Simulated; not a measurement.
# Work function of Na(110) under Te

PBE in the unnamed code; the work function is that of the covered face.

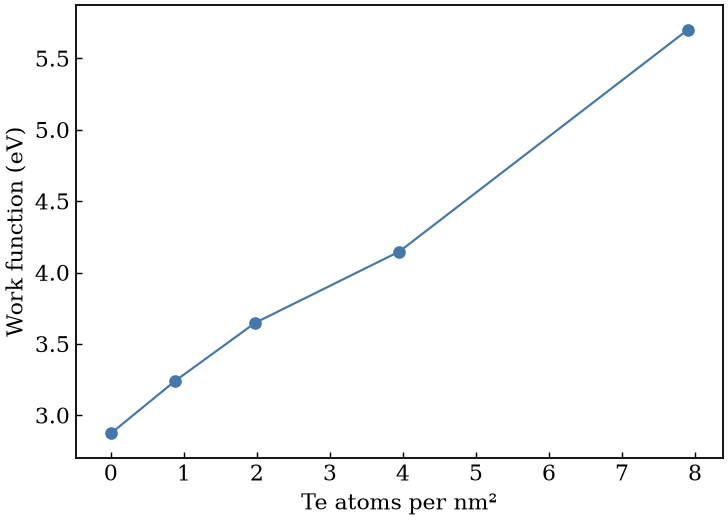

The clean face has 2.87 eV. With Te the work function rises to 5.70 eV at 7.9 per nm², the densest layer that was run. Te was placed on top of metal atoms in every run. Whether layers this dense form on the real surface, or with other sites, isn't tested.

Values given without a source come from calculations.

Measured cost of this study's runs, whether or not they are used above (unnamed code, PBE, cutoff 420 eV), all on 4 threads of Arm Neoverse V2, shared host:

| run | formula | atoms | k-mesh | wall time |
| --- | --- | --- | --- | --- |
| relaxation of atoms | Na | 4 | 9×9×1 | 8.3 s |
| relaxation of atoms | Na36Te | 37 | 3×3×1 | 22 min |
| relaxation of atoms and DOS | Na16Te | 17 | 5×5×1 | 6.4 min |
| relaxation of atoms and DOS | Na8Te | 18 | 5×5×1 | 8.6 min |
| relaxation of atoms | Na4Te | 5 | 9×9×1 | 28 s |
